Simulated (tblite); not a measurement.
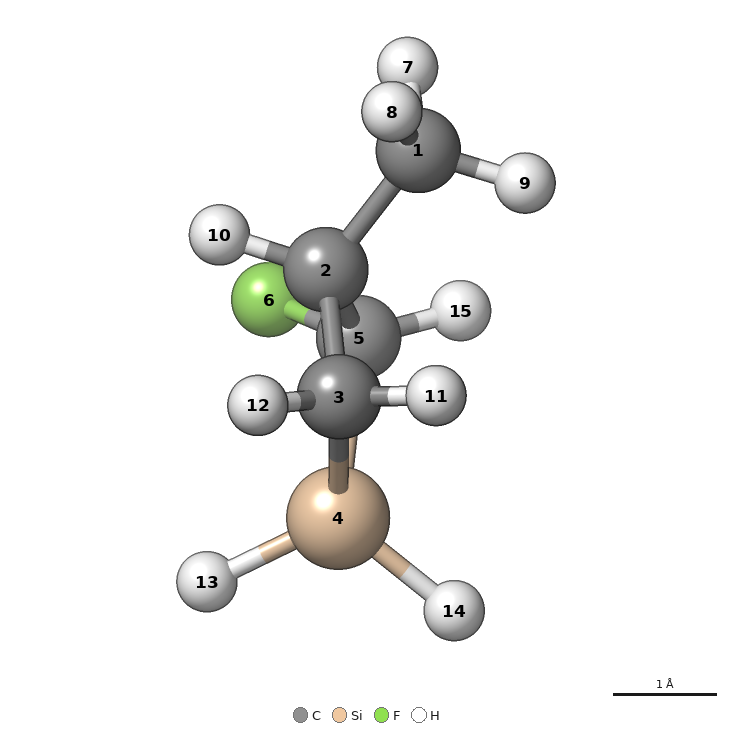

Numbered structure. The computed structure is the end point of a GFN2-xTB optimisation. A GFN2-xTB frequency run at this geometry shows a minimum.

Estimate the angles C1–C2–H10, C2–C1–H7, C2–C3–H11, C2–C3–H12, C3–C2–C5, C3–C2–H10, C3–Si4–H14, Si4–C3–H12, Si4–C5–F6, Si4–C5–H15, C5–C2–H10, F6–C5–H15.

```
     angle  degrees
 C1–C2–H10    109.5
  C2–C1–H7    110.6
 C2–C3–H11    111.0
 C2–C3–H12    113.7
  C3–C2–C5     99.0
 C3–C2–H10    110.1
C3–Si4–H14    118.3
Si4–C3–H12    118.8
 Si4–C5–F6    117.8
Si4–C5–H15    116.6
 C5–C2–H10    108.1
 F6–C5–H15    105.4
```

Cost: the GFN2-xTB harmonic vibrations run behind this (15 atoms in its input) took 0.41 s of wall time on one thread of Arm Neoverse V1, with a peak memory of 0.18 GiB. The host was shared with other jobs.
